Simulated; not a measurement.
# Ba2C (model cell, started as antifluorite): phonon inputs changed

Wanted: the effect of changed and faulty phonon settings on Ba2C (model cell, started as antifluorite).

Program: an electronic-structure code. Level of theory: DFT PBEsol, scalar-relativistic, plane waves, norm-conserving pseudopotentials. Results are calculated unless marked as measured.

The structure was built from a prototype and need not be the compound's stable phase.

**1. The structure**

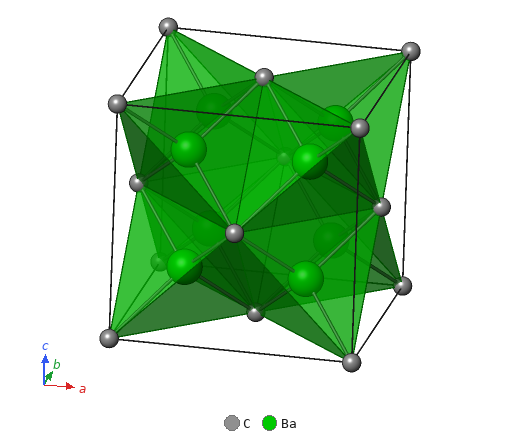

The starting structure, seen slightly off an axis (carbon grey, barium green). This picture shows the conventional cell, with its axes. Some periodic images of atoms are drawn too.

Coordinates:

```cif
data_structure
_symmetry_space_group_name_H-M 'P 1'
_symmetry_Int_Tables_number 1
_cell_length_a 4.8627
_cell_length_b 4.8627
_cell_length_c 4.8627
_cell_angle_alpha 60.000
_cell_angle_beta 60.000
_cell_angle_gamma 60.000
_cell_volume 81.31
loop_
_atom_site_label
_atom_site_type_symbol
_atom_site_fract_x
_atom_site_fract_y
_atom_site_fract_z
_atom_site_occupancy
C1 C 0.00000 0.00000 0.00000 1
Ba2 Ba 0.25000 0.25000 0.25000 1
Ba3 Ba 0.75000 0.75000 0.75000 1
```

**2. Linear response at the zone centre**

The cell comes from relaxations at this level that are not shown. The zone centre is the only wavevector solved here; it holds the modes that light can see, as far as symmetry allows. No field response is asked, since the mesh shows no gap.

input.yaml reads:

```yaml
crystal:
  lattice:
    - [0.0, 3.4384504321, 3.4384504321]
    - [3.4384504321, 0.0, 3.4384504321]
    - [3.4384504321, 3.4384504321, 0.0]
  atoms:
    - { symbol: C, position: [0.0, 0.0, 0.0] }
    - { symbol: Ba, position: [0.25, 0.25, 0.25] }
    - { symbol: Ba, position: [0.75, 0.75, 0.75] }
kpoints:
  mp_grid: { grid: [12, 12, 12] }
hamiltonian:
  xc: pbesol
  pseudopotentials: { kind: nc }
scf:
  occupations: { method: methfessel_paxton, width: 0.2 }
output:
  eigenvalues: true
phonons:
  method: dfpt
```

Command:

```sh
> dft run input.yaml --threads 4 --pin off --max-ram 7168MiB --backend cpu --events-out ev --progress --plain --runs-dir out
```

Numbers of over 12 decimals in the logs are rounded to 6 here.

Log:

```text
zone centre: on kpoints.mp_grid the ground state, and the responses unless they are solved on pairs of k-points, stand on 163 of the mesh's 1728 k-points, reduced under 8 symmetry operations, with k and −k counted as one. Each operation leaves every solved displacement unchanged or reverses it
Engine: dft, aarch64-unknown-linux-gnu
Pseudopotentials: kind: nc
Pseudopotential: C, nc, valence charge 4, recommended cutoff 1115.666836 eV (normal), C.nc.paw (PseudoDojo's, or run here from an input of PseudoDojo's: the run reads no file of this project's for it)
Pseudopotential: Ba, nc, valence charge 10, recommended cutoff 770 eV (normal), Ba.nc.paw (PseudoDojo's, or run here from an input of PseudoDojo's: the run reads no file of this project's for it)
Functional definition: PBEsol
  exchange = pbesol_x
  correlation = pbesol_c
Crystal: 3 atoms, lattice volume = 81.305 Å³
Basis set: ecut = 1115.666836 eV, 6855 PW (Γ), exchange–correlation on 108×108×108 points (8 copies of the dense FFT grid, shifted against one another)
Bands: 16, of which v1, the nominal top of the filled ones, is band 12 counted from 1 (11 counted from 0)
Symmetry: 48 space group operations
k-points: 163 of 1728 (irreducible under 8 space group operations, time reversal used)
Non-local potential: C, projectors of the file, l = 0: 2, l = 1: 2
Non-local potential: Ba, projectors of the file, l = 0: 2, l = 1: 2, l = 2: 2, l = 3: 2
Initial density: superposition of atomic densities (chi_scale 0.1, normalization cell, long waves kept (reshape's long-wave potential 0.00 eV rms))
Initial wavefunctions: pseudopotential atomic-orbital guess
Functional: x = pbesol(κ = 0.804, μ = 0.123457), c = pbesol(β = 0.046)
SCF iter   1: F=—  HF=-1685.947609 eV  |F-HF|=—  |Δ(HF+E_count)|=         —  Δρ=2.90e-2  dr2=1.97e0  ethr=3.10e-3  ⟨swp⟩=11.1  Hψ=21740  notcnv=0
preconditioner: auto → none  [insulator: Δε(μ)=0.391 eV  Ē_g=11.013 eV  σ=0.200 eV  W_gap=0.97  n_scr=14 (ndim 8)  ℏωp=18.4 eV  f_vac=0.000  D(μ)=-0.04/eV (n_scr^D=0)  ε∞_Penn≈3.8]
SCF iter   2: F=—  HF=-1686.331709 eV  |F-HF|=—  |Δ(HF+E_count)|=   3.84e-1  S|Δr|=    0.00e0  Δρ=5.65e-2  dr2=5.20e0  ethr=3.10e-3  ⟨swp⟩=5.2  Hψ=7659  notcnv=0  defer=1  recentre
SCF iter   3: F=—  HF=-1685.646759 eV  |F-HF|=—  |Δ(HF+E_count)|=   6.85e-1  S|Δr|=    0.00e0  Δρ=1.43e-2  dr2=3.85e-1  ethr=3.10e-3  ⟨swp⟩=3.7  Hψ=5821  notcnv=0  defer=1
SCF iter   4: F=—  HF=-1685.577807 eV  |F-HF|=—  |Δ(HF+E_count)|=   6.90e-2  S|Δr|=    0.00e0  Δρ=1.77e-3  dr2=1.77e-3  ethr=1.61e-3  ⟨swp⟩=1.7  Hψ=3488  notcnv=0
SCF iter   5: F=—  HF=-1685.578498 eV  |F-HF|=—  |Δ(HF+E_count)|=   6.91e-4  S|Δr|=    0.00e0  Δρ=6.93e-4  dr2=2.02e-4  ethr=7.38e-6  ⟨swp⟩=3.6  Hψ=5294  notcnv=0
SCF iter   6: F=—  HF=-1685.578616 eV  |F-HF|=—  |Δ(HF+E_count)|=   1.18e-4  S|Δr|=    0.00e0  Δρ=7.78e-5  dr2=4.13e-6  ethr=8.40e-7  ⟨swp⟩=2.5  Hψ=4672  notcnv=0
SCF iter   7: F=—  HF=-1685.578617 eV  |F-HF|=—  |Δ(HF+E_count)|=   1.68e-6  S|Δr|=    0.00e0  Δρ=3.80e-5  dr2=5.83e-7  ethr=1.72e-8  ⟨swp⟩=2.7  Hψ=4803  notcnv=0
SCF iter   8: F=—  HF=-1685.578605 eV  |F-HF|=—  |Δ(HF+E_count)|=   1.27e-5  S|Δr|=    0.00e0  Δρ=4.54e-6  dr2=8.72e-9  ethr=2.43e-9  ⟨swp⟩=2.6  Hψ=4680  notcnv=0
SCF iter   9: F=—  HF=-1685.578605 eV  |F-HF|=—  |Δ(HF+E_count)|=   4.49e-9  S|Δr|=    0.00e0  Δρ=1.14e-6  dr2=6.19e-10  ethr=3.63e-11  ⟨swp⟩=3.6  Hψ=4948  notcnv=0
SCF iter  10: F=—  HF=-1685.578605 eV  |F-HF|=—  |Δ(HF+E_count)|=  1.14e-10  S|Δr|=    0.00e0  Δρ=2.04e-7  dr2=2.49e-11  ethr=2.58e-12  ⟨swp⟩=2.4  Hψ=4642  notcnv=0
SCF iter  11: F=-1685.578605 eV  HF=-1685.578605 eV  |F-HF|=6.82e-13  |Δ(HF+E_count)|=  1.00e-11  S|Δr|=    0.00e0  Δρ=4.20e-8  dr2=7.41e-13  ethr=1.00e-12  ⟨swp⟩=12.9  Hψ=21236  notcnv=0
SCF 1 converged in 11 iterations: F = -1685.578605 eV  dr2 = 7.41e-13
DFPT response loops at Γ: preconditioner auto → Kerker (q_TF=auto, 2.226 Å⁻¹) (partly filled bands, converged f_vac=0.000); β = 1.00, the filter's whole step (`scf.mixing.beta` (0.50) is not read by the response loops under this deck's `scf.mixing.preconditioner`; to damp them name `kerker` or `kerker_dos`, under which they read `scf.mixing.beta`, and type it under 1.00, their step now; both keys bind the ground state too); Broyden in place of MSR1
SCF converged after 11 iterations
Stability not checked: this state was not tested for a lower state beside it, because cold or Methfessel-Paxton smearing, or corrected tetrahedra, fill the levels in a way that the test cannot read (fill_not_monotonic; see scf.lower_state_search)
Free energy (F): -1685.578605 eV
Harris-Foulkes:  -1685.578605 eV  (|F-HF|=6.82e-13)
Internal energy: -1685.584772 eV  (E = F + TS)
E sigma→0 (E₀):  -1685.580146 eV
Entropy (-TS):   0.006168 eV (2.056 meV/atom)
Fermi energy:    10.269654 eV
--- Per-component energies (eV) ---
  E_band       = -44.141295
  E_kinetic    = 463.631979
  E_local      = -720.481526  (includes V_loc(G=0)·N_el)
  E_nonlocal   = 209.344035
  E_hartree    = 175.266354
  E_xc         = -413.996351
  E_vxc        = -347.168497  (∫ρ·V_xc dr)
  E_ewald      = -1399.349264
  E_smearing   = 0.006168  (= −TS)
  E_closure    = -0.000000  (closes the sum)
  Σ components = -1685.578605   (vs F -1685.578605, Δ=0.00e0)
--- Band table (eV; the first three rows and the last of 163) ---
  k-point 0: bands = [... 8 lower, 2.1291, 8.1658, 8.1658, 8.1658, 10.3697, 10.4261, 10.4261, 14.7049]
  k-point 1: bands = [... 8 lower, 2.1920, 8.1657, 8.2277, 8.2277, 10.5304, 10.5304, 10.6146, 14.3990]
  k-point 2: bands = [... 8 lower, 2.3481, 8.2491, 8.4072, 8.4072, 10.8335, 10.8335, 11.2250, 13.7688]
  k-point 162: bands = [... 8 lower, 2.7591, 9.3617, 9.5318, 9.5318, 11.1118, 12.3495, 12.3495, 13.3035]
--- Phonons (Γ-DFPT): 2 representative perturbations + reference, on 163 of 1728 k-points (Σ response iterations 6) ---
  k mesh reduced under 8 symmetry operations, with k and −k counted as one. Each operation leaves every solved displacement unchanged or reverses it
  ASR residual: 2.131e-5 → 0.000e0 eV/Å²; symmetrization residual: 2.852e-7 eV/Å²
  ASR residual per site (eV/Å²): 2.13e-5 3.88e-6 3.88e-6
  Γ frequencies (cm⁻¹): 0.00 0.00 0.00 68.86 68.86 68.86 231.16 231.16 231.16
  non-analytic LO–TO correction: not included (Born effective charges unavailable; polar crystals: no LO–TO splitting at Γ)
```

Wall time 64 s (4 threads of Arm Neoverse V2, shared host); peak memory 3.4 GiB; 4.2 min of CPU time.

In the SCF lines HF is the Harris–Foulkes energy and dr2 the Hartree energy of the density residual, in eV; the loop may stop once dr2 is under the threshold and the program's other checks hold. Hψ counts applications of the Hamiltonian.

Numbers from this step:

```yaml
volume_per_atom: 27.10 Å³
gap_on_the_k_mesh: 0 eV
sum_rule_residual_before_enforcement: 2.13e-5 eV/Å²
point_group: m-3m
highest_optical_mode_at_the_zone_centre_no_lo_to_term: 231.2 cm⁻¹
lowest_optical_zone_centre_mode: 68.86 cm⁻¹
```

Patterns of degenerate modes are one choice out of their space. The modes at Γ (shares of kinetic energy by element, %):

```tsv
mode	frequency (cm⁻¹)	symmetry	C %	Ba %
1	0.0	acoustic	4	96
2	0.0	acoustic	4	96
3	0.0	acoustic	4	96
4	68.9	T2g	0	100
5	68.9	T2g	0	100
6	68.9	T2g	0	100
7	231.2	T1u	96	4
8	231.2	T1u	96	4
9	231.2	T1u	96	4
```

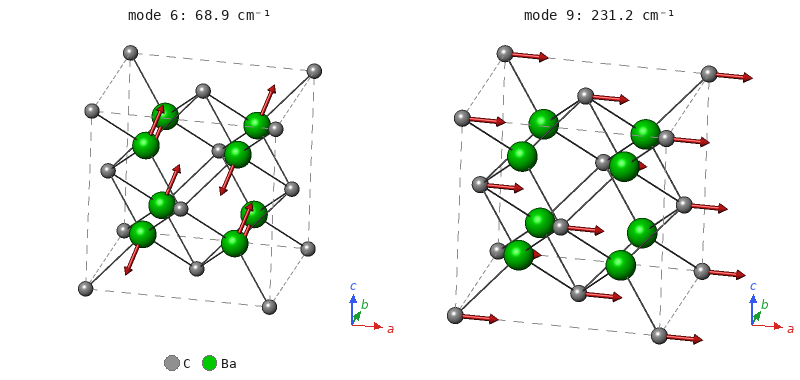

Displacement patterns of modes 6 and 9 at Γ; arrows are exaggerated. Some periodic images of atoms are drawn too.

Before it was imposed, the acoustic sum rule was missed by 2.1e-5 eV/Å². Small misses are needed for a sound result but don't prove that mesh and cutoff are converged. The lowest optical mode is real, 68.9 cm⁻¹.

**3. Test: Fermi-Dirac smearing 1 eV**

The change under test: Fermi-Dirac smearing 1 eV. Smearing changes how the states near the Fermi level or the gap screen a displacement. Against the base run the input also has a 2×2×2 q mesh and a cap on SCF iterations.

input.yaml, the sections that differ from step 2:

```yaml
scf:
  occupations: { method: fermi_dirac, width: 1.0 }
  max_iter: 60
phonons:
  method: dfpt
  qmesh: [2, 2, 2]
  temperatures: { t_max: 1000, t_step: 50 }
  qpath:
    path:
      - [[0.0, 0.0, 0.0], [0.5, 0.0, 0.5], [0.625, 0.25, 0.625]]
      - [[0.375, 0.375, 0.75], [0.0, 0.0, 0.0], [0.5, 0.5, 0.5], [0.5, 0.25, 0.75], [0.5, 0.0, 0.5]]
    npoints: 10
# crystal, kpoints, hamiltonian, output: as in step 2
```

Log:

```text
Warning: phonons: the dynamical matrix that this run interpolates holds no multipole term above the dipole-dipole one, and a site of this crystal is no centre of inversion, so its interpolated transverse optical and acoustic branches and sound speeds can stay off near Gamma, and the density of states and the thermodynamics with them. What a run solves at a wave vector of phonons.qpoints, Gamma apart, where the deck admits one, is free of this, and under fd what a larger phonons.supercell samples
band count auto-derived: 27 (N_el = 24.0; filled up to band 12; 16 by the electrons, moments and atoms)
Engine: dft, aarch64-unknown-linux-gnu
Pseudopotentials: kind: nc
Pseudopotential: C, nc, valence charge 4, recommended cutoff 1115.666836 eV (normal), C.nc.paw (PseudoDojo's, or run here from an input of PseudoDojo's: the run reads no file of this project's for it)
Pseudopotential: Ba, nc, valence charge 10, recommended cutoff 770 eV (normal), Ba.nc.paw (PseudoDojo's, or run here from an input of PseudoDojo's: the run reads no file of this project's for it)
Functional definition: PBEsol
  exchange = pbesol_x
  correlation = pbesol_c
Crystal: 3 atoms, lattice volume = 81.305 Å³
Basis set: ecut = 1115.666836 eV, 6855 PW (Γ), exchange–correlation on 108×108×108 points (8 copies of the dense FFT grid, shifted against one another)
Bands: 27, of which v1, the nominal top of the filled ones, is band 12 counted from 1 (11 counted from 0)
Symmetry: 48 space group operations
k-points: 72 of 1728
Non-local potential: C, projectors of the file, l = 0: 2, l = 1: 2
Non-local potential: Ba, projectors of the file, l = 0: 2, l = 1: 2, l = 2: 2, l = 3: 2
Initial density: superposition of atomic densities (chi_scale 0.1, normalization cell, long waves kept (reshape's long-wave potential 0.00 eV rms))
Initial wavefunctions: pseudopotential atomic-orbital guess
Functional: x = pbesol(κ = 0.804, μ = 0.123457), c = pbesol(β = 0.046)
SCF iter   1: F=—  HF=-1689.107007 eV  |F-HF|=—  |Δ(HF+E_count)|=         —  Δρ=1.87e-2  dr2=2.87e-1  ethr=3.10e-3  ⟨swp⟩=11.6  Hψ=42495  notcnv=0
automatic band count: the SCF goes on with 42 bands, as 27 were too few: the levels above may hold too much charge
preconditioner: auto → Kerker (q_TF=auto, 2.226 Å⁻¹)  [metal: Δε(μ)=0.394 eV  Ē_g=16.622 eV  σ=1.000 eV  W_gap=0.10  n_scr=14 (ndim 8)  ℏωp=18.4 eV  f_vac=0.000  D(μ)=2.08/eV (n_scr^D=14)]
SCF iter   2: F=—  HF=-1689.080029 eV  |F-HF|=—  |Δ(HF+E_count)|=   2.70e-2  Δρ=1.03e-2  dr2=1.35e-1  ethr=1.19e-3  ⟨swp⟩=1.0  Hψ=3600  notcnv=0
SCF iter   3: F=—  HF=-1689.054893 eV  |F-HF|=—  |Δ(HF+E_count)|=   2.51e-2  Δρ=4.86e-3  dr2=3.19e-2  ethr=5.64e-4  ⟨swp⟩=1.0  Hψ=3024  notcnv=0
SCF iter   4: F=—  HF=-1689.045921 eV  |F-HF|=—  |Δ(HF+E_count)|=   8.97e-3  Δρ=1.17e-3  dr2=1.59e-3  ethr=1.33e-4  ⟨swp⟩=1.8  Hψ=3268  notcnv=0
SCF iter   5: F=—  HF=-1689.045760 eV  |F-HF|=—  |Δ(HF+E_count)|=   1.61e-4  Δρ=3.92e-4  dr2=2.02e-4  ethr=6.61e-6  ⟨swp⟩=2.4  Hψ=3890  notcnv=0
SCF iter   6: F=—  HF=-1689.045728 eV  |F-HF|=—  |Δ(HF+E_count)|=   3.22e-5  Δρ=6.00e-5  dr2=2.76e-6  ethr=8.43e-7  ⟨swp⟩=1.0  Hψ=3024  notcnv=0
SCF iter   7: F=—  HF=-1689.045718 eV  |F-HF|=—  |Δ(HF+E_count)|=   9.47e-6  Δρ=1.57e-5  dr2=2.17e-7  ethr=1.15e-8  ⟨swp⟩=2.0  Hψ=4157  notcnv=0
SCF iter   8: F=—  HF=-1689.045718 eV  |F-HF|=—  |Δ(HF+E_count)|=   2.22e-8  Δρ=3.89e-6  dr2=1.48e-8  ethr=9.05e-10  ⟨swp⟩=1.6  Hψ=3232  notcnv=0
SCF iter   9: F=—  HF=-1689.045718 eV  |F-HF|=—  |Δ(HF+E_count)|=   1.69e-9  Δρ=6.01e-7  dr2=3.47e-10  ethr=6.18e-11  ⟨swp⟩=2.6  Hψ=5141  notcnv=0
SCF iter  10: F=-1689.045718 eV  HF=-1689.045718 eV  |F-HF|=0.00e0  |Δ(HF+E_count)|=  6.40e-10  Δρ=5.34e-8  dr2=8.89e-13  ethr=1.00e-12  ⟨swp⟩=5.7  Hψ=14032  notcnv=0
SCF 1 converged in 10 iterations: F = -1689.045718 eV  dr2 = 8.89e-13
[...]
the bands leave out some 1.081e-3 electrons a cell, over the threshold 1e-3 (by scf.eigensolver.empty_state_threshold): the first level above them, at 17.6742 eV, would hold 1.093e-3 of 2 at k-index 71, k = (0.2500, -0.5000, -0.2500) — raise scf.n_extra_bands (try 42 bands in all)
the search or the solves at the SCF's close seem to have found levels that the self-consistency loop had missed (the run counts 1). By its estimate they hold 7.92e-6 electrons. The energies and the density leave them out; if the run goes on with those levels, later outputs use occupations computed again with them
SCF 2 converged in 7 iterations: F = -1689.042280 eV  dr2 = 4.90e-12
Bands: 16, of which v1, the nominal top of the filled ones, is band 12 counted from 1 (11 counted from 0)
k-points: 163 of 1728 (irreducible under 8 space group operations, time reversal used)
[...]
WARN: a fill by count may have filled part of one level: at k-index 159 the highest filled band, 10.324067 eV, and the lowest empty band, 10.324067 eV, stand 1.066e-14 eV apart, within the solve's uncertainty, 1.000e-5 eV. If they are one level, whatever splits it, however little, can move the result. A smearing (`scf.occupations.method` with a `width`) well over the split that the run's distortions make, where the d [...]
SCF 3 converged in 11 iterations: F = -1685.579356 eV  dr2 = 1.15e-11
NSCF: frozen V_eff on 72 k-points
NSCF: frozen V_eff on 163 k-points
DFPT response loops at q = (0, 0, 0) (fractional): preconditioner auto → Kerker (q_TF=auto, 2.226 Å⁻¹) (partly filled bands, converged f_vac=0.000); β = 1.00, the filter's whole step (`scf.mixing.beta` (0.50) is not read by the response loops under this deck's `scf.mixing.preconditioner`; to damp them name `kerker` or `kerker_dos`, under which they read `scf.mixing.beta`, and type it under 1.00, their step now; both keys bind the ground state too); Broyden in place of MSR1
NSCF: frozen V_eff on 952 k-points
NSCF: frozen V_eff on 952 k-points
phonons.qmesh, q = [0.0000, 0.0000, -0.5000]: its response loops start from zero, take more passes and end by a threshold: the memory limit or budget leaves too little room for the subspace of the ground state's own states beside the solves, or none could be made (phonons.method)
NSCF: frozen V_eff on 952 k-points
```

The job ended after 8 min (4 threads; peak memory 5.5 GiB).

The run was cut off at the time limit after its SCF cycle had converged; no result of it is taken.

The program's message: “Warning: phonons: the dynam”

The fault put into the input: a smearing of electronvolts.

(Continued in part 2 of 2.)

[Logs are printed without paths, hosts, clocks, repeated set-up lines and the standing remarks that a program may print on its own settings, such as how far it seeks lower states.]

[Hosts, paths, dates, database ids (printed as entryN), source tags and the programs' standing remarks are cut or masked in the printed files.]
